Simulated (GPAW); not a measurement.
# C2H6N: calculation of the molecule and its ions

- system: C2H6N, multiplicity 2, SMILES [CH2]CN
- method: revPBE/dzp, UKS, scalar-relativistic datasets (GPAW 26.7.0)

The geometry comes from this level: GFN2-xTB.

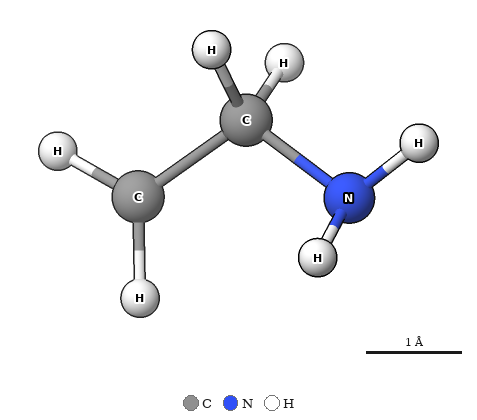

Fig. 1: The structure (ball-and-stick view, seen at a tilt).

Input (run.py)
```python
from ase import Atoms
from gpaw import GPAW

# Atomic positions
atoms = Atoms(["C", "C", "N", "H", "H", "H", "H", "H", "H"],
    positions=[[ -0.885650,   0.477580,  -0.756320],
               [  0.400520,  -0.026820,  -0.253930],
               [  0.263130,  -0.719740,   1.012570],
               [ -0.931840,   0.958580,  -1.712460],
               [ -1.781620,   0.344610,  -0.185660],
               [  1.127210,   0.817220,  -0.207220],
               [  0.837500,  -0.740650,  -0.972530],
               [  1.169750,  -0.982500,   1.381540],
               [ -0.198990,  -0.128280,   1.694020]])
atoms.center(vacuum=4.5)

energies = {}
for name, charge, unpaired in [("neutral", 0, 1), ("oxidised", 1, 0)]:
    atoms.set_initial_magnetic_moments([unpaired / len(atoms)] * len(atoms))
    calc = GPAW(mode="lcao",
                basis="dzp",
                h=0.22,
                xc="revPBE",
                charge=charge,
                occupations={"name": "fermi-dirac", "width": 0.01, "fixmagmom": unpaired > 0},
                maxiter=100,
                symmetry="off",
                txt=f'{name}.txt')
    atoms.calc = calc
    energies[name] = atoms.get_potential_energy()
    print(f'{name:10} {energies[name]:12.5f} eV')

ip = energies["oxidised"] - energies["neutral"]
print(f"Vertical IP             {ip:.3f} eV")
```

Launched with:
```bash
OMP_NUM_THREADS=1 python run.py
```

Output
```
neutral       -43.09652 eV
oxidised      -35.21040 eV
Vertical IP             7.886 eV
```

Summary

| quantity | value |
| --- | --- |
| outcome | converged |
| ionisation energy | 7.89 eV |
| hardware | 1 thread of Arm Neoverse N1, 24 GiB of memory available, shared host |
| wall time | 31 s |
| peak memory | 0.57 GiB |

Remarks

On so coarse a grid the energy depends on the position of the molecule, which gives spurious forces.
